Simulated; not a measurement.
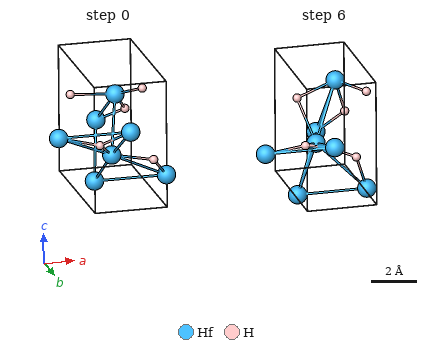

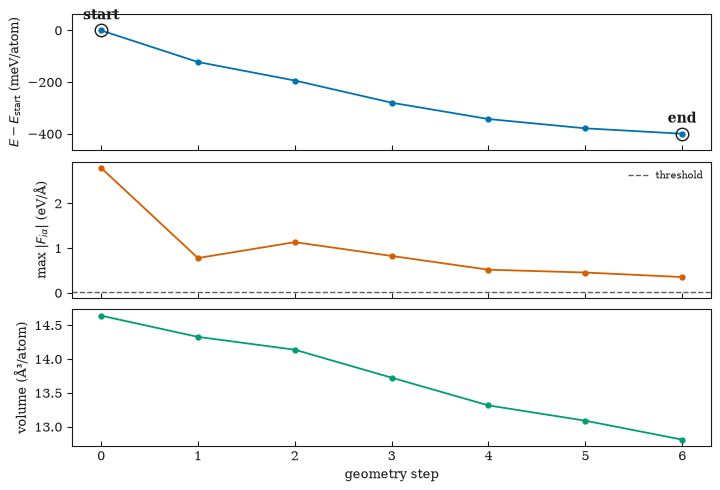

First and last geometry of a relaxation of solid HfH (a generated structure, set up in P1) (coarse preliminary run), with the history of the run. A ball-and-stick model of the cell of the calculation, seen from a free direction.

Computed with DFT PBE, scalar-relativistic, plane waves, PAW. (plane-wave cutoff 420 eV; k-point mesh 6 × 4 × 4; occupations gaussian; smearing width 0.2 eV; no spin polarisation; cell and atoms relaxed; force threshold 0.025 eV/Å; at most 60 steps)

### Read the history and describe the run.

The run was cut off at its time limit before the relaxation converged, so the last structure is only a point on the way. The largest move relative to the cell is that of a Hf atom, 0.80 Å along [−1 0 −1]. By element the largest moves are Hf 0.80 Å, H 0.54 Å. Cell: a 3.371 → 3.254 Å (−3.5 %), b 5.738 → 5.362 Å (−6.5 %), c 6.060 → 5.875 Å (−3.0 %), α 90.7° → 91.2°, β 90.5° → 90.2°, γ 88.3° → 89.7°. Volume −12.5 %. Among the contacts that change: Hf–Hf 4.522 → 3.175 Å, Hf–Hf 4.463 → 3.247 Å, Hf–Hf 4.351 → 3.220 Å, H–Hf 3.347 → 2.223 Å. New near contacts form: Hf–Hf (4.11 → 3.17 Å), Hf–Hf (4.35 → 3.22 Å), Hf–Hf (4.46 → 3.25 Å), Hf–Hf (4.52 → 3.18 Å). Bond angles that change, for instance: Hf–H–Hf 127.7° → 112.2°, Hf–H–Hf 126.3° → 111.8°, Hf–H–Hf 130.8° → 122.5°. The space group stays P1 (No. 1). The energy falls by 399 meV per atom in 6 geometry steps. The largest force component goes from 2.8 to 0.36 eV/Å. The pressure goes from 1.12 to −0.55 GPa. Cost: 7.2 min on 1 thread of Arm Neoverse V1, on a shared host, peak memory 0.53 GiB.
